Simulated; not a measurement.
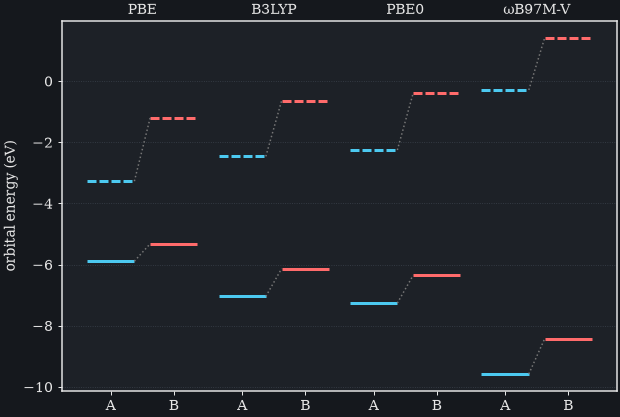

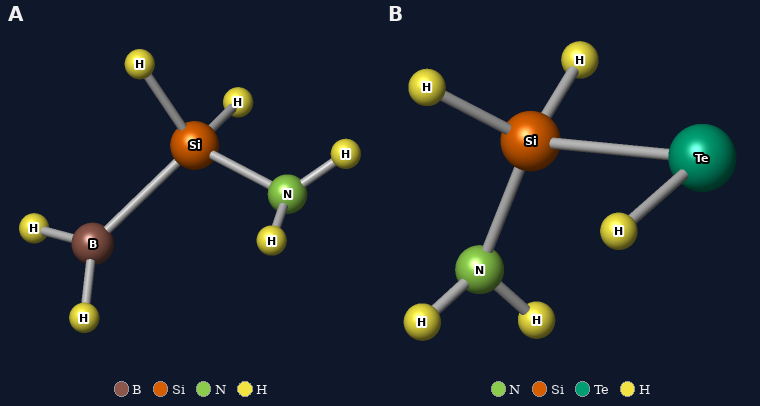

One change: A, BSiNH₆ (SMILES B[SiH2]N), becomes B, SiNH₅Te (SMILES N[SiH2][TeH]). BH₂ on Si is replaced by TeH. HOMO (solid) and LUMO (dashed) computed in def2-TZVPP at PBE0-D4/def2-TZVP geometries, both minima by their frequencies, gas phase. Empty levels above zero depend strongly on the basis.

Q: What does the change do to HOMO and LUMO?

A: PBE: the HOMO rises by 0.57 eV, the LUMO rises by 2.07 eV, and the separation goes from 2.62 to 4.12 eV. B3LYP: the HOMO rises by 0.91 eV, the LUMO rises by 1.82 eV, and the separation goes from 4.58 to 5.49 eV. PBE0: the HOMO rises by 0.91 eV, the LUMO rises by 1.86 eV, and the separation goes from 5.01 to 5.96 eV. ωB97M-V: the HOMO rises by 1.15 eV, the LUMO rises by 1.70 eV, and the separation goes from 9.29 to 9.84 eV.

Q: Do the functionals agree on the effect?

A: They agree on the direction for both levels; the HOMO shift lies between 0.57 and 1.15 eV and the LUMO shift between 1.70 and 2.07 eV, while the separations themselves differ by up to 6.7 eV between functionals.

Known limits of this run: core potentials past krypton; spin-orbit coupling is left out, and with Te it can shift these values.
